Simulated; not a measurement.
## Run report: CH$_{8}$GeOS, geometry relaxation (part 1 of 2)

- system: CH$_{8}$GeOS
- method: RKS B3LYP-D4/def2-SVP

The input holds or restrains some coordinates. It belongs to a series of runs on one base structure; here: pulled along the bonds that form and break, towards end A. Figures and captions count atoms from 1; the log counts them from 0 in places.

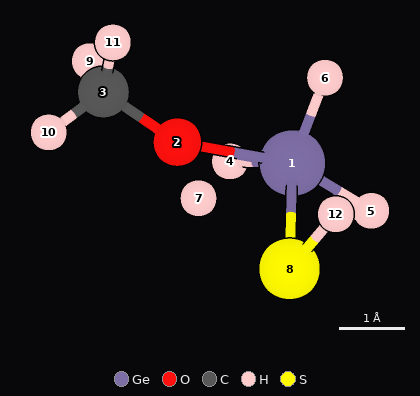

The input geometry (ball-and-stick view, seen at an oblique angle; atoms are numbered from 1 in the order of the input). Sticks mark near contacts.

**Input**
```yaml
crystal:
  periodic: [false, false, false]
  atoms:
    - { symbol: Ge, position_ang: [-0.7008, 1.2256, 0.7706] }
    - { symbol: O, position_ang: [0.0634, -0.4192, -0.4357] }
    - { symbol: C, position_ang: [-0.2427, -1.6519, -1.0202] }
    - { symbol: H, position_ang: [-1.8335, 1.1946, -0.2174] }
    - { symbol: H, position_ang: [-0.7691, 2.6396, 1.3804] }
    - { symbol: H, position_ang: [-0.7841, 0.2699, 1.9293] }
    - { symbol: H, position_ang: [1.2435, 0.0499, -0.457] }
    - { symbol: S, position_ang: [1.8405, 1.599, 0.2202] }
    - { symbol: H, position_ang: [-1.3289, -1.7246, -1.1042] }
    - { symbol: H, position_ang: [0.1938, -1.7181, -2.0205] }
    - { symbol: H, position_ang: [0.123, -2.4799, -0.4051] }
    - { symbol: H, position_ang: [2.1947, 1.0152, 1.3596] }
basis:
  gaussian: { orbitals: def2-SVP }
hamiltonian:
  xc: b3lyp
  dispersion: d4
relax:
  f_tol: 0.15
  max_steps: 25
  restrain:
    - { distance: [0, 7], at: 3.55, k: 30.0 }
    - { distance: [6, 1], at: 2.27, k: 30.0 }
    - { distance: [0, 1], at: 1.86, k: 30.0 }
    - { distance: [6, 7], at: 1.36, k: 30.0 }
output:
  orbitals: {}
```

Launched with:
```bash
dft run input.yaml --threads 2 --pin off --max-ram 3072MiB --backend cpu --events-out ev --progress --plain --runs-dir out
```

**What the program printed**
```
The last accepted step is kept in [file] (removed where the run ends without a failure and the disk answers)
Engine: dft, aarch64-unknown-linux-gnu
Functional definition: B3LYP
  parameter a0 = 0.2
  parameter ax = 0.72
  parameter ac = 0.81
  exchange = (1 - a0 - ax)*slater_x + ax*b88_x + a0*exact_x
  correlation = (1 - ac)*vwn_rpa_c + ac*lyp_c
1262 factors; integrals over basis functions are off by at most 3.3e-4 eV
mean field evaluation 1: about -70550.4804 eV, gradient 4.9e1 eV
mean field evaluation 2: about -70538.0822 eV, gradient 9.3e1 eV
mean field evaluation 4: about -70555.3934 eV, gradient 4.7e0 eV
mean field evaluation 8: about -70555.4607 eV, gradient 6.6e-2 eV
mean field evaluation 16: about -70555.4607 eV, gradient 1.1e-5 eV
mean field -70555.46074078 eV, -2592.8653580146 hartree, gradient 1.1e-5 eV, S^2 0.000000; 0 other end points of the search recorded, 0 dependent functions left out
the calculation of the forces begins
reference -70555.46100865 eV, -2592.8653678587 hartree; 35, 35 occupied and 83, 83 virtual orbitals, 1262 factors
relax step   1: F+E_penalty+E_count = -70555.83895142 eV  Δ(F+E_penalty+E_count) = +0.000e0 eV  max|allowed force component| = 3.204e0 eV/Å  E_restraint = 32.10955185 eV  max|allowed force component, restraints' pulls added| = 2.955e1 eV/Å  Δτ_max = 0.0000 Å  (27 SCF iters, accepted)
  distance Ge 0 - S 7 = 2.6269 Å
  distance H 6 - O 1 = 1.2701 Å
  distance Ge 0 - O 1 = 2.1782 Å
  distance H 6 - S 7 = 1.7930 Å
these checks for a lower state are left out or cut short: starts, cluster_reference, orbital_swaps, neighbouring_geometries, increment
1262 factors; integrals over basis functions are off by at most 3.4e-4 eV
mean field -70554.60457110 eV, -2592.8338943592 hartree, gradient 2.1e-5 eV, S^2 0.000000; 0 other end points of the search recorded, 0 dependent functions left out
[... from here on the field's lines of each further geometry are left out, up to the last ...]
relax step   2: F+E_penalty+E_count = -70554.97697572 eV  Δ(F+E_penalty+E_count) = +8.620e-1 eV  max|allowed force component| = 3.046e0 eV/Å  E_restraint = 14.76838312 eV  max|allowed force component, restraints' pulls added| = 2.156e1 eV/Å  Δτ_max = 0.1949 Å  (34 SCF iters, accepted)
relax step   3: F+E_penalty+E_count = -70554.69979222 eV  Δ(F+E_penalty+E_count) = +2.772e-1 eV  max|allowed force component| = 2.598e0 eV/Å  E_restraint = 5.19534971 eV  max|allowed force component, restraints' pulls added| = 1.217e1 eV/Å  Δτ_max = 0.1948 Å  (35 SCF iters, accepted)
relax step   4: F+E_penalty+E_count = -70554.98175560 eV  Δ(F+E_penalty+E_count) = -2.820e-1 eV  max|allowed force component| = 2.282e0 eV/Å  E_restraint = 0.52617628 eV  max|allowed force component, restraints' pulls added| = 4.298e0 eV/Å  Δτ_max = 0.1946 Å  (34 SCF iters, accepted)
relax step   5: F+E_penalty+E_count = -70555.90237514 eV  Δ(F+E_penalty+E_count) = -9.206e-1 eV  max|allowed force component| = 1.416e0 eV/Å  E_restraint = 0.01156650 eV  max|allowed force component, restraints' pulls added| = 1.118e0 eV/Å  Δτ_max = 0.1945 Å  (29 SCF iters, accepted)
relax step   6: F+E_penalty+E_count = -70556.48458776 eV  Δ(F+E_penalty+E_count) = -5.822e-1 eV  max|allowed force component| = 1.037e0 eV/Å  E_restraint = 0.02031765 eV  max|allowed force component, restraints' pulls added| = 7.690e-1 eV/Å  Δτ_max = 0.1949 Å  (29 SCF iters, accepted)
relax step   7: F+E_penalty+E_count = -70556.85126244 eV  Δ(F+E_penalty+E_count) = -3.667e-1 eV  max|allowed force component| = 8.266e-1 eV/Å  E_restraint = 0.02258143 eV  max|allowed force component, restraints' pulls added| = 3.623e-1 eV/Å  Δτ_max = 0.1950 Å  (28 SCF iters, accepted)
relax step   8: F+E_penalty+E_count = -70557.03629102 eV  Δ(F+E_penalty+E_count) = -1.850e-1 eV  max|allowed force component| = 6.213e-1 eV/Å  E_restraint = 0.02115293 eV  max|allowed force component, restraints' pulls added| = 3.665e-1 eV/Å  Δτ_max = 0.1947 Å  (28 SCF iters, accepted)
relax step   9: F+E_penalty+E_count = -70557.11810202 eV  Δ(F+E_penalty+E_count) = -8.181e-2 eV  max|allowed force component| = 5.168e-1 eV/Å  E_restraint = 0.01501733 eV  max|allowed force component, restraints' pulls added| = 1.758e-1 eV/Å  Δτ_max = 0.1999 Å  (28 SCF iters, accepted)
relax step  10: F+E_penalty+E_count = -70557.15599783 eV  Δ(F+E_penalty+E_count) = -3.790e-2 eV  max|allowed force component| = 6.452e-1 eV/Å  E_restraint = 0.01383407 eV  max|allowed force component, restraints' pulls added| = 4.340e-1 eV/Å  Δτ_max = 0.1967 Å  (28 SCF iters, accepted)
relax step  11: F+E_penalty+E_count = -70557.21127339 eV  Δ(F+E_penalty+E_count) = -5.528e-2 eV  max|allowed force component| = 5.043e-1 eV/Å  E_restraint = 0.00972968 eV  max|allowed force component, restraints' pulls added| = 1.976e-1 eV/Å  Δτ_max = 0.1998 Å  (27 SCF iters, accepted)
relax step  12: F+E_penalty+E_count = -70557.23916790 eV  Δ(F+E_penalty+E_count) = -2.789e-2 eV  max|allowed force component| = 4.595e-1 eV/Å  E_restraint = 0.00936084 eV  max|allowed force component, restraints' pulls added| = 2.359e-1 eV/Å  Δτ_max = 0.1989 Å  (27 SCF iters, accepted)
the calculation of the forces begins
reference -70556.89734544 eV, -2592.9181522620 hartree; 35, 35 occupied and 83, 83 virtual orbitals, 1262 factors
relax step  13: F+E_penalty+E_count = -70557.25285308 eV  Δ(F+E_penalty+E_count) = -1.369e-2 eV  max|allowed force component| = 5.472e-1 eV/Å  E_restraint = 0.00777949 eV  max|allowed force component, restraints' pulls added| = 1.182e-1 eV/Å  Δτ_max = 0.1997 Å  (28 SCF iters, accepted)
```

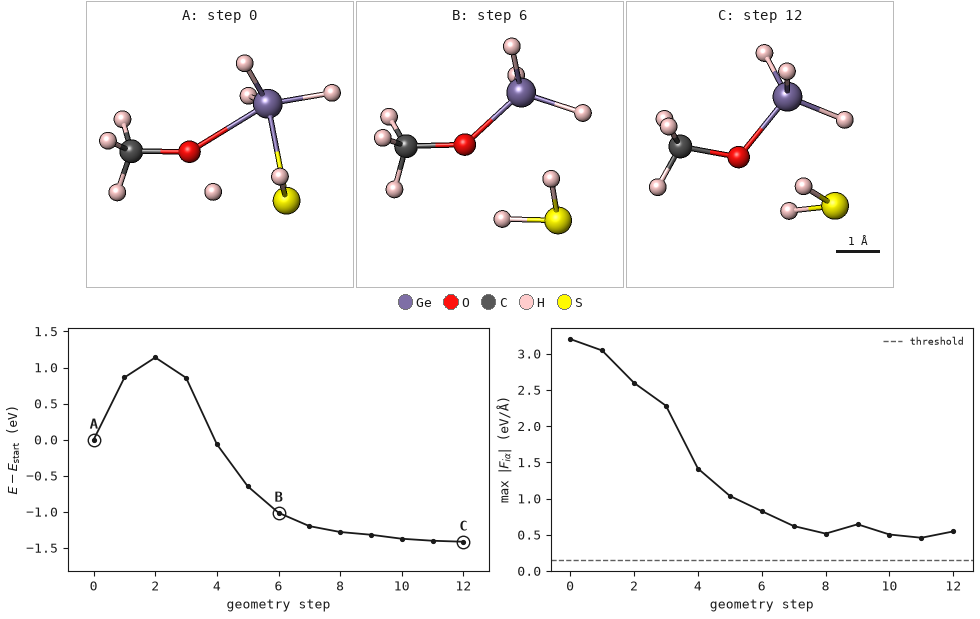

Frames of the restrained relaxation (ball-and-stick view, seen at a tilt) above the curves, on which the letters mark them (the first geometry is step 0 here and step 1 in the log).

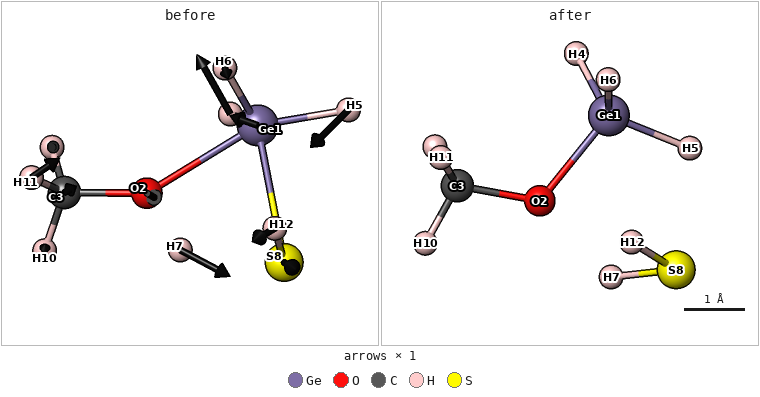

Before (left) and after (right) the restrained relaxation, at one scale (ball-and-stick view, seen at a tilt). The black arrows give the displacements, at true length. H4 moves most after the best rigid fit: 1.17 Å. By element the largest moves are H 1.17 Å, S 0.74 Å, O 0.58 Å, Ge 0.57 Å, C 0.30 Å. Among the contacts that change: Ge1–S8 2.627 → 3.555 Å, H7–S8 1.793 → 1.357 Å, Ge1–O2 2.178 → 1.838 Å, Ge1–H4 1.503 → 1.545 Å. New bonds form: H7–S8 (1.79 → 1.36 Å). Among the angles that change: O2–Ge1–H5 158.0° → 105.4°, Ge1–O2–C3 145.1° → 118.3°, O2–Ge1–H4 83.4° → 105.7°. Over 12 geometry steps the energy falls by 1.414 eV. Largest force component: 3.2 eV/Å at the start, 0.55 eV/Å at the end. (Atoms are counted from 1 in the order of the input.)

```
  distance Ge 0 - S 7 = 3.5549 Å
  distance H 6 - O 1 = 2.2672 Å
  distance Ge 0 - O 1 = 1.8381 Å
  distance H 6 - S 7 = 1.3572 Å
1262 factors; integrals over basis functions are off by at most 6.6e-4 eV
mean field -70556.89707773 eV, -2592.9181424240 hartree, gradient 1.6e-5 eV, S^2 0.000000; 1 other end points of the search recorded, 0 dependent functions left out
the calculation of the forces begins
reference -70556.89734544 eV, -2592.9181522620 hartree; 35, 35 occupied and 83, 83 virtual orbitals, 1262 factors
Total energy: -70557.25312079 eV, -2592.9312267650 hartree
Atom 0 at    -1.038022     0.863864     0.512950 Å, force     0.169514    -0.430937    -0.521591 eV/Å
Atom 1 at    -0.154250    -0.057911    -0.809157 Å, force    -0.207098     0.407035     0.547223 eV/Å
Atom 2 at    -0.437501    -1.425918    -0.970796 Å, force     0.026847    -0.039551    -0.005236 eV/Å
Atom 3 at    -2.536254     0.538891     0.317779 Å, force    -0.059934    -0.013229     0.007437 eV/Å
Atom 4 at    -0.743476     2.334230     0.248311 Å, force     0.026336     0.118153    -0.004202 eV/Å
Atom 5 at    -0.570894     0.367317     1.893755 Å, force     0.016423    -0.005626     0.017948 eV/Å
Atom 6 at     1.884819     0.776192    -0.273625 Å, force    -0.060018     0.023753     0.013460 eV/Å
Atom 7 at     2.444499     1.556630     0.685363 Å, force     0.095229     0.031617    -0.100009 eV/Å
Atom 8 at    -1.499636    -1.609075    -1.226647 Å, force    -0.010685    -0.021551    -0.006464 eV/Å
Atom 9 at     0.180737    -1.814115    -1.797305 Å, force    -0.014725    -0.006635    -0.014716 eV/Å
Atom 10 at    -0.201353    -2.026527    -0.068146 Å, force    -0.000866     0.008176     0.000464 eV/Å
Atom 11 at     2.671130     0.496523     1.487517 Å, force     0.018979    -0.071206     0.065685 eV/Å
Dipole moment:    -0.209315    -0.314556     0.156186 e Å
```

**Trajectory as extended XYZ (Å, eV, eV/Å), 13 frames, from step=1 to step=13**
```
12
Properties=species:S:1:pos:R:3:forces:R:3 step=1 energy=-70555.83895
Ge   -0.7008    1.2256    0.7706    1.0019   0.1954  -0.0556
O     0.0634   -0.4192   -0.4357    3.2038   1.1321  -0.2487
C    -0.2427   -1.6519   -1.0202   -0.0470   0.4554   0.3152
H    -1.8335    1.1946   -0.2174   -0.5120   0.0029  -0.4892
H    -0.7691    2.6396    1.3804    0.0573   0.3496   0.0929
H    -0.7841    0.2699    1.9293   -0.0790  -0.3911   0.5064
H     1.2435    0.0499   -0.4570   -2.6479  -0.5949   0.2541
S     1.8405    1.5990    0.2202   -0.8879  -0.0885  -0.6388
H    -1.3289   -1.7246   -1.1042   -0.4246  -0.1983  -0.1132
H     0.1938   -1.7181   -2.0205    0.0784  -0.1533  -0.3813
H     0.1230   -2.4799   -0.4051    0.0697  -0.4404   0.1174
H     2.1947    1.0152    1.3596    0.1873  -0.2689   0.6411
12
Properties=species:S:1:pos:R:3:forces:R:3 step=2 energy=-70554.97698
Ge   -0.8409    1.1577    0.7776    1.9851   0.1052  -0.0288
O    -0.0660   -0.4069   -0.3953    3.0458   1.1166  -0.1483
C    -0.2517   -1.6496   -1.0161   -1.0227   0.9133   0.7441
H    -1.8567    1.1926   -0.2349   -1.8982   0.1377  -1.2195
H    -0.7703    2.6336    1.3775    0.3019  -0.4093  -0.3779
H    -0.7887    0.2576    1.9426   -0.2794  -0.6761   1.0706
H     1.3899    0.1745   -0.4252   -0.9177   1.0433   0.7598
S     2.0061    1.5563    0.1423   -1.0305  -1.2670  -0.4668
H    -1.3350   -1.7322   -1.1077   -0.5606  -0.7939  -0.4047
H     0.1943   -1.7153   -2.0206    0.1424   0.1566  -0.1413
H     0.1230   -2.4819   -0.4037    0.1002  -0.2764   0.1161
H     2.1960    1.0139    1.3635    0.1338  -0.0502   0.0967
12
Properties=species:S:1:pos:R:3:forces:R:3 step=3 energy=-70554.69979
Ge   -0.9352    1.0972    0.7776    2.3970  -0.3146  -0.0648
O    -0.1916   -0.4031   -0.3583    2.3455   1.4680   0.3528
C    -0.2691   -1.6424   -1.0080   -1.1593   0.9024   0.7206
H    -1.8879    1.1954   -0.2527   -2.5984   0.3666  -1.6074
H    -0.7642    2.6218    1.3686    0.4057  -0.8998  -0.6648
H    -0.7937    0.2480    1.9589   -0.3792  -0.7468   1.3790
H     1.5514    0.2821   -0.4077   -0.0258   1.1465   0.5971
S     2.1191    1.5254    0.0956   -0.5907  -1.2129  -0.0313
H    -1.3450   -1.7472   -1.1152   -0.6663  -1.1717  -0.6110
H     0.1951   -1.7094   -2.0174    0.1067   0.3969   0.1744
H     0.1233   -2.4820   -0.4027    0.0668  -0.0461   0.0850
H     2.1976    1.0143    1.3614    0.0979   0.1115  -0.3295
```

Time and hardware: the B3LYP-D4/def2-SVP relaxation behind this (12 atoms in its input) took 60 s of wall time on 2 threads of Arm Neoverse V1, with a peak memory of 0.3 GiB. The host was shared with other jobs. The program was a development build.
